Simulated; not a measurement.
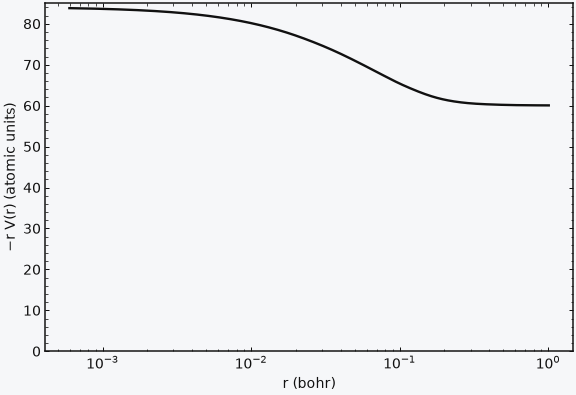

System: the polonium ion Po⁶⁰⁺, configuration [Ar] 3d6. Level of theory: scalar-relativistic Kohn-Sham, exchange-only B88, spin-unpolarised, spherical densities, finite nucleus. Computed with the in-house radial solver.

```
Z 84
configuration [Ar] 3d6 4s0 4p0 4d0 4f0
relativity scalar-relativistic
functional b88,
spin unpolarised
nucleus finite rms 5.5628 fm
c 137.035999084
```

Launched within a batch that task.json describes:
```bash
python run_ks.py task.json out
```

The plot shows the screened charge −r V(r) of the Kohn-Sham potential.

> Describe it and give its main numbers.

Close to the nucleus it reaches 83.8, near the nuclear charge 84; inside the finite nucleus, left of the plot, it would fall to zero. It falls through 72, midway between the nuclear and the ionic charge, at r = 0.044 bohr, and stands at 60.07 at the end of the plot (r = 1.0 bohr); the net charge is +60. The exact potential would level off one unit above the net charge.

Time and hardware: the run behind this took 0.09 s (wall time) on one thread (processor not recorded).
